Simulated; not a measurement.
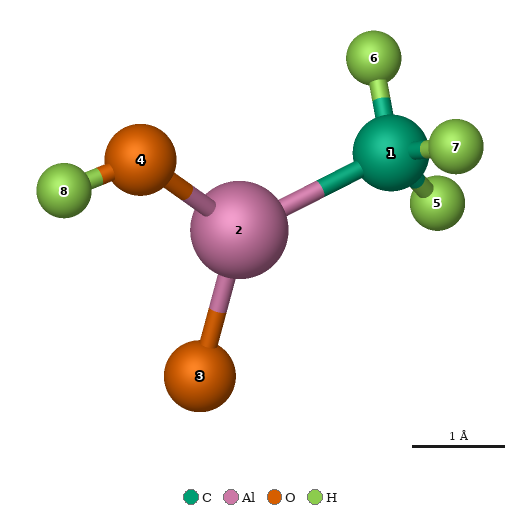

*The structure (ball-and-stick view, seen at a tilt; atoms are numbered from 1 in the order of the input). Sticks mark near contacts.*

Bond lengths as drawn: Al–C 1.94 Å, Al–O 1.70 to 1.75 Å, C–H 1.10 Å and H–O 0.96 Å.

## CH4AlO2: single-point calculation

System: CH4AlO2, multiplicity 2.
Method: PBE0/def2-SVP, UKS, dispersion D4.

The geometry was optimised with r2SCAN/def2-SVP.

The input:
```yaml
crystal:
  periodic: [false, false, false]
  atoms:
    - {symbol: C, position_ang: [-0.015018, 1.119746, -1.059186]}
    - {symbol: Al, position_ang: [-0.074936, -0.305375, 0.249182]}
    - {symbol: O, position_ang: [0.529783, -1.896520, -0.150866]}
    - {symbol: O, position_ang: [-0.704959, -0.068136, 1.810255]}
    - {symbol: H, position_ang: [0.270847, 0.771105, -2.063377]}
    - {symbol: H, position_ang: [-0.996805, 1.615928, -1.135963]}
    - {symbol: H, position_ang: [0.712451, 1.890535, -0.753375]}
    - {symbol: H, position_ang: [-0.769682, -0.704984, 2.526009]}
basis:
  gaussian:
    orbitals: def2-SVP
hamiltonian:
  xc: pbe0
  dispersion: d4
magnetization:
  spin_polarized: true
  initial_magnetization: 1
```

Command:
```bash
dft run job.yaml --threads 1 --pin off --max-ram 3480MiB --events-out events.jsonl --progress --plain --runs-dir runs
```

The program's output:
```
Functional definition: PBE0
  name "PBE0"
  parameter a = 0.25
  parameter kappa = 0.804
  parameter beta = 0.06672455060314922
  exchange = (1 - a)*pbe_x(kappa = kappa, mu = beta*pi^2/3) + a*exact_x
  correlation = pbe_c(beta = beta)
770 factors; integrals over basis functions are off by at most 1.1e-3 eV
mean field evaluation 1: about -11769.5337 eV, gradient 4.8e1 eV
mean field evaluation 2: about -11760.2778 eV, gradient 6.7e1 eV
mean field evaluation 4: about -11778.7407 eV, gradient 2.4e0 eV
mean field evaluation 8: about -11778.9007 eV, gradient 2.6e-1 eV
mean field evaluation 16: about -11778.9015 eV, gradient 5.1e-3 eV
mean field evaluation 32: about -11778.9015 eV, gradient 3.3e-5 eV
mean field -11778.90150680 eV, -432.8666463486 hartree, gradient 5.8e-6 eV, S^2 0.753038; 4 other end points of the search recorded, 0 dependent functions left out
reference -11778.90153473 eV, -432.8666473749 hartree; 20, 19 occupied and 60, 61 virtual orbitals, 770 factors
Total energy: -11779.00063056 eV, -432.8702890798 hartree
```

Key numbers:

```csv
quantity,value
outcome,converged
total energy,−432.870289 hartree
SCF energy,−432.866647 hartree
dispersion energy,−0.003642 hartree
basis functions,80
⟨S²⟩,0.753
SCF solution under orbital rotations,stable
hardware,"1 thread of Intel Xeon @ 2.50GHz (Skylake/Cascade Lake), 12 GiB of memory available, shared host"
wall time,9.9 s
peak memory,0.21 GiB
```
